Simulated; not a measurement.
# Simulated STM of 1T-HgI2, 2 layers, AB, part 3 of 3

Aim: Tersoff-Hamann images and vacuum spectra of 1T-HgI2, 2 layers, AB.

Plane-wave DFT, LDA, built-in PAW (the session's first sound run).

So far. Step 2 (Relaxation): The lattice constant a goes from 3.708 to 4.202 Å. Step 3 (Band densities for the images): Over the biases and setpoints the corrugation runs from 0.091 to 0.81 Å.

## 5. Varying the input: basis.ecutwfc = "40.4 Ry" and hamiltonian.xc = "pbe"

This step: plane-wave DFT, LDA, built-in PAW; Tersoff-Hamann images, but for the change named below.

Another changed input: it repeats the earlier run that gave the images with basis.ecutwfc to 40.4 Ry and hamiltonian.xc from lda to pbe; its output block differs too.

File input.yaml:

```yaml
crystal:
  lattice:
    - [4.2015628974, 0.0, 0.0]
    - [-2.1007814487, 3.6386602047, 0.0]
    - [0.0, 0.0, 27.0413231381]
  atoms:
    - { symbol: I, position: [0.6666666667, 0.3333333333, 0.3143337313] }
    - { symbol: Hg, position: [0.0, 0.0, 0.3773918587] }
    - { symbol: I, position: [0.3333333333, 0.6666666667, 0.4406552621] }
    - { symbol: I, position: [0.0, 0.0, 0.5593447379] }
    - { symbol: Hg, position: [0.3333333333, 0.6666666667, 0.6226081413] }
    - { symbol: I, position: [0.6666666667, 0.3333333333, 0.6856662687] }
kpoints:
  mp_grid: { grid: [18, 18, 1] }
hamiltonian:
  xc: pbe
scf:
  occupations: { method: fermi_dirac, width: 0.05 }
  convergence: { dr2_threshold: 1.0e-09 }
  n_extra_bands: 13
efield:
  axis: 3
  dipole_correction: true
  ramp_position: 0.97
  ramp_width: 0.06
output:
  band_densities: [{ e_range: [-1.5, 0] }, { e_range: [0, 1.5] }]
  write_potential: true
  write_density: true
  volumetric_format: npy
basis:
  ecutwfc: "40.4 Ry"
```

Started as:

```bash
dft run input.yaml --threads 2 --pin off --max-ram 3072MiB --backend cpu --events-out ev --progress --plain --runs-dir out
```

Numbers of over 12 decimals in the logs are rounded to 6 here.

Output:

```text
[...]
Crystal: 6 atoms, lattice volume = 413.409 Å³
Basis set: ecut = 549.670002 eV, 11947 PW (Γ)
Bands: 67, of which v1, the nominal top of the filled ones, is band 54 counted from 1 (53 counted from 0)
Symmetry: 6 space group operations
k-points: 37 of 324 (time reversal used)
[...]
SCF iter   1: F=—  HF=-57679.635871 eV  |F-HF|=—  |Δ(HF+E_count)|=         —  Δρ=9.30e-4  dr2=8.16e-3  ethr=1.77e-3  p=0.000 e·Å  D=9.27e-14 V/Å  ΔV_dip=-0.00 eV  dr2_dipole=7.93e-10  V_vac-E_F(+/−)=5.28/5.28 eV  ⟨swp⟩=12.2  Hψ=12806  notcnv=0  defer=60
[...]
SCF iter  10: F=-57679.637231 eV  HF=-57679.637231 eV  |F-HF|=3.64e-11  |Δ(HF+E_count)|=  4.37e-10  Δρ=9.60e-8  dr2=1.14e-10  ethr=1.00e-12  p=0.000 e·Å  D=5.83e-7 V/Å  ΔV_dip=-0.00 eV  dr2_dipole=3.22e-11  V_vac-E_F(+/−)=5.28/5.28 eV  ⟨swp⟩=12.4  Hψ=9031  notcnv=0
SCF 1 converged in 10 iterations: F = -57679.637231 eV  dr2 = 1.14e-10
[...]
SCF converged after 10 iterations
Free energy (F): -57679.637231 eV
[...]
Internal energy: -57679.637230 eV  (E = F + TS)
E sigma→0 (E₀):  -57679.637230 eV
Entropy (-TS):   -0.000001 eV (-0.000 meV/atom)
Fermi energy:    1.413022 eV
Dipole field:    D = -0.000005 V/Å  (p = -0.000011 e·Å, saw-weighted, corrected)
Work function:   Φ+ = 5.2790 eV   Φ− = 5.2789 eV
[...]
--- Band table (eV; the first three rows and the last of 37) ---
  k-point 0: bands = [... 50 lower, 0.7119, 0.7119, 0.8180, 0.8180, 2.5456, 3.2780, 4.9871, 5.1026, ... 9 higher]
  k-point 1: bands = [... 50 lower, 0.5959, 0.6959, 0.6971, 0.8091, 2.6728, 3.3141, 5.1276, 5.2520, ... 9 higher]
  k-point 2: bands = [... 50 lower, 0.3300, 0.4427, 0.6549, 0.7861, 2.9339, 3.3557, 5.4442, 5.6005, ... 9 higher]
  k-point 36: bands = [... 50 lower, -0.1023, 0.0362, 0.0362, 0.1998, 2.8523, 2.8524, 6.1658, 6.6207, ... 9 higher]
--- Band densities, each state counted as filled ---
  window                                       electrons  max residual (eV)  cut levels
  e_range: [-1.5, 0]                            7.240741             3.2e-6           0
  e_range: [0, 1.5]                             2.216049             1.6e-4           0
```

Wall time 3.3 min (2 threads of Arm Neoverse N1, shared host); peak memory 1.9 GiB; 6.5 min of CPU time.

Numbers from this step:

```
dipole along the normal  : -1.08e-5 e·Å
decay constant at -1.5 V : 1.419 Å⁻¹
decay constant at +1.5 V : 1.176 Å⁻¹
```

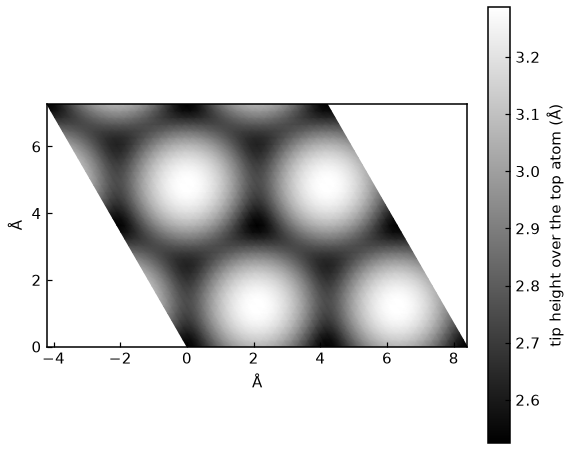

Tip height over the top atom over a1 and a2. Constant current at the density 1.525e-04 e/Å^3, sample bias -1.5 V. The cell is repeated, with its origin at the lower left corner.

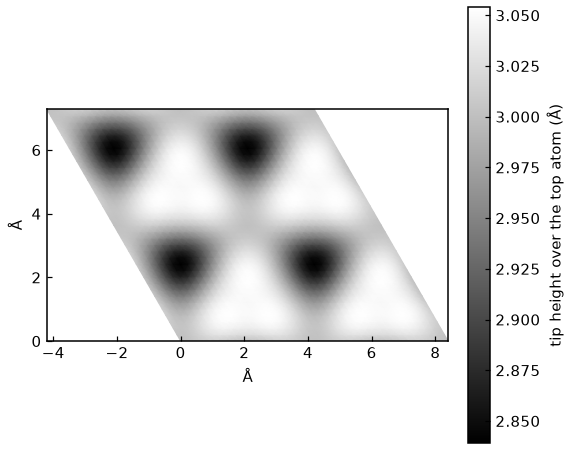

Tip height over the top atom over a1 and a2. Constant current at the density 7.871e-05 e/Å^3, sample bias +1.5 V. The cell is repeated, with its origin at the lower left corner.

```csv
quantity,this run,earlier run,difference
decay constant at -1.5 V (Å⁻¹),1.419,1.451,-0.032
"corrugation at -1.5 V, setpoint from 3 Å (Å)",0.7713,0.7357,0.036
decay constant at +1.5 V (Å⁻¹),1.176,1.206,-0.030
"corrugation at +1.5 V, setpoint from 3 Å (Å)",0.2156,0.2134,0.0022
```

What moves beyond 0.01 in its unit (for the dipole 0.5 % and 5e-5 e·Å, for corrugations under 0.1 Å a tenth of their size): corrugation at -1.5 V, setpoint from 3 Å (+0.0355 Å), decay constant at -1.5 V (-0.0319 Å⁻¹) and decay constant at +1.5 V (-0.0301 Å⁻¹).

## 6. Summary of results

- filled states, sample bias -1 V, setpoint the mean density at 3 Å: corrugation 0.81 Å, highest over I
- filled states, sample bias -1 V, setpoint the mean density at 5 Å: corrugation 0.31 Å, highest over I
- filled states, sample bias -1.5 V, setpoint the mean density at 3 Å: corrugation 0.74 Å, highest over I
- filled states, sample bias -1.5 V, setpoint the mean density at 5 Å: corrugation 0.31 Å, highest over I
- filled states, sample bias -2.5 V, setpoint the mean density at 3 Å: corrugation 0.62 Å, highest over I
- filled states, sample bias -2.5 V, setpoint the mean density at 5 Å: corrugation 0.23 Å, highest over I
- empty states, sample bias +1 V, setpoint the mean density at 3 Å: corrugation 0.39 Å, highest 2.4 Å off the nearest upper atom (I)
- empty states, sample bias +1 V, setpoint the mean density at 5 Å: corrugation 0.39 Å, highest 2.4 Å off the nearest upper atom (I)
- empty states, sample bias +1.5 V, setpoint the mean density at 3 Å: corrugation 0.21 Å, highest over I
- empty states, sample bias +1.5 V, setpoint the mean density at 5 Å: corrugation 0.092 Å, highest 2.4 Å off the nearest upper atom (I)
- empty states, sample bias +2.5 V, setpoint the mean density at 3 Å: corrugation 0.34 Å, highest over I
- empty states, sample bias +2.5 V, setpoint the mean density at 5 Å: corrugation 0.091 Å, highest over I

**Reading.** The bright spots lie over I in the filled states and over a site between the upper atoms or, by bias and height, over I in the empty states, with corrugations from 0.091 to 0.81 Å. Between 3 and 5 Å the density falls as exp(−2κz) with κ from 1.09 to 1.45 Å⁻¹, so the current drops by a factor of 8.9 to 18 per ångström. Biases count from the Fermi level of the run, which lies in the gap, so windows that don't reach a band edge give no image. The Tersoff-Hamann model takes an s-wave tip and leaves out forces between tip and sample. Spin-orbit coupling is left out, which matters for the bands of elements this heavy.

[Logs are printed without paths, hosts, clocks, repeated set-up lines and the standing remarks that a program may print on its own settings, such as how far it seeks lower states.]

[Hosts, paths, dates, database ids (printed as entryN), source tags and the programs' standing remarks are cut or masked in the printed files.]
